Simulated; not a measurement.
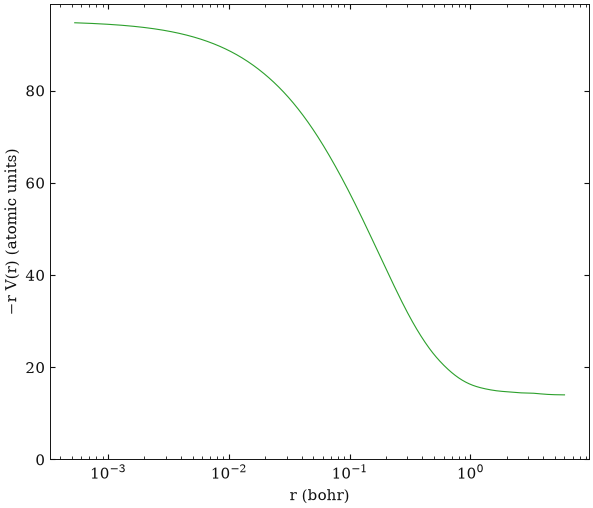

The Am¹⁴⁺ ion; electrons: [Xe] 4f14 5d9.5 6s2 6p1 7s0.5 (5d: 5 up, 4.5 down, 6p: 1 up, 0 down, 7s: 0.5 up, 0 down). Computed with the in-house radial solver: scalar-relativistic Kohn-Sham, PBEsol, spin-polarised, spherical densities, finite nucleus.

The plot shows the screened charge −r V(r) of the Kohn-Sham potential of spin up.

### What does the plot show?

Close to the nucleus it reaches 94.7, near the nuclear charge 95; inside the finite nucleus, left of the plot, it would fall to zero. It falls through 54.5, midway between the nuclear and the ionic charge, at r = 0.12 bohr, and stands at 14.01 at the end of the plot (r = 6.0 bohr); the net charge is +14. The exact potential would level off one unit above the net charge.

Cost: the run behind this took 0.4 s on one thread (processor not recorded).
